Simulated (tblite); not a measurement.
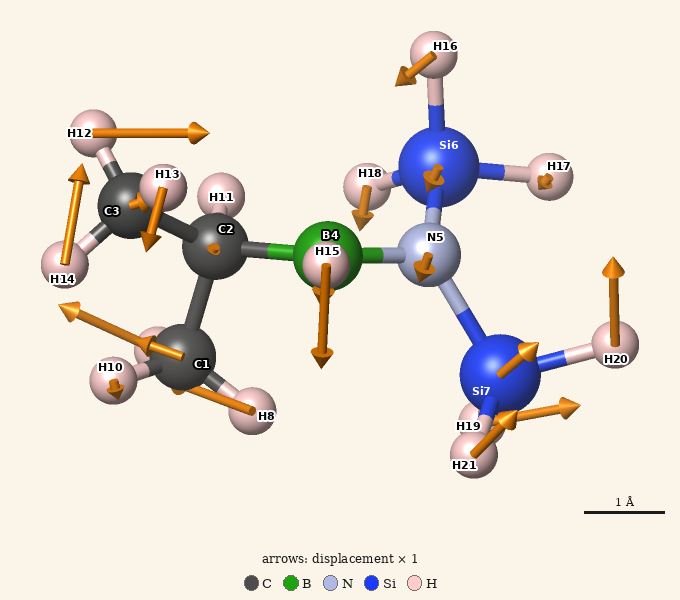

A relaxation of C3H14BNSi2. The starting structure is drawn; orange arrows show the displacements, at their true length. The two geometries are superimposed by the best rigid fit.

A ball-and-stick model, seen at a tilt.

Computed with tblite, GFN2-xTB geometry optimisation, gas phase. 

Question: Which element moves most?

Answer: Hydrogen: up to 1.74 Å, against 0.77 Å for silicon.

Question: What did the optimiser do to the structure, and how much energy did it gain?

Answer: The atom that moves furthest after the best rigid fit is an H atom (1.74 Å). Largest moves by element: H 1.74 Å, Si 0.77 Å, B 0.74 Å, C 0.69 Å, N 0.44 Å. Near-neighbour distances that change, for instance: B–N 1.474 → 1.409 Å, C–C 1.503 → 1.534 Å, C–H 1.117 → 1.088 Å, B–H 1.201 → 1.176 Å. Bond angles that change, for instance: N–Si–H 116.1° → 109.1°, H–Si–H 103.8° → 109.5°, N–Si–H 114.7° → 109.1°. Among other motions, groups turn about C–C by about 60°, C–C by about 50°, B–C by about 30°. After 194 geometry steps the energy has fallen by 1.038 eV. The run took 2.6 s on 1 thread of Arm Neoverse N1 (shared host).
